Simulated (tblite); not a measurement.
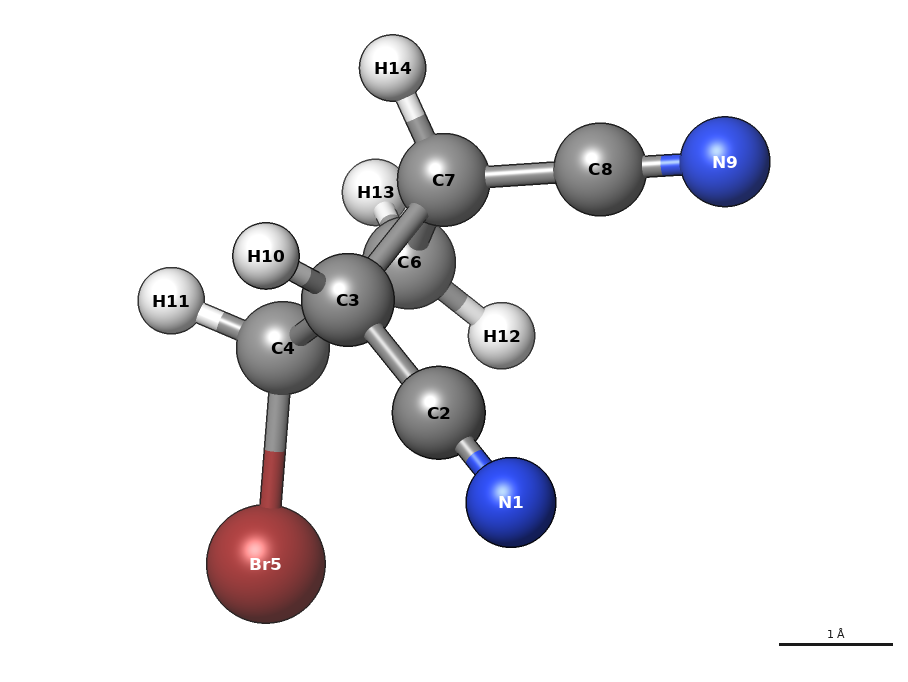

The computed structure is the end point of a GFN2-xTB optimisation. A GFN2-xTB frequency run at this geometry shows a minimum.

Give these bond angles: N1–C2–C3, C2–C3–C4, C3–C4–C6, C3–C7–C6, C4–C3–C7, C4–C3–H10, C4–C6–C7, C4–C6–H13, C6–C4–H11, C6–C7–C8, C7–C6–H12, C7–C6–H13.

```json
{"angle": "N1–C2–C3", "degrees": "179.6"}
{"angle": "C2–C3–C4", "degrees": "114.7"}
{"angle": "C3–C4–C6", "degrees": "90.2"}
{"angle": "C3–C7–C6", "degrees": "89.0"}
{"angle": "C4–C3–C7", "degrees": "87.9"}
{"angle": "C4–C3–H10", "degrees": "115.6"}
{"angle": "C4–C6–C7", "degrees": "88.9"}
{"angle": "C4–C6–H13", "degrees": "116.4"}
{"angle": "C6–C4–H11", "degrees": "113.5"}
{"angle": "C6–C7–C8", "degrees": "116.1"}
{"angle": "C7–C6–H12", "degrees": "111.7"}
{"angle": "C7–C6–H13", "degrees": "116.6"}
```

The GFN2-xTB harmonic vibrations run behind this (14 atoms in its input) took 0.43 s (wall time) on one thread of Arm Neoverse V2, with a peak memory of 0.18 GiB. The host was shared with other jobs.
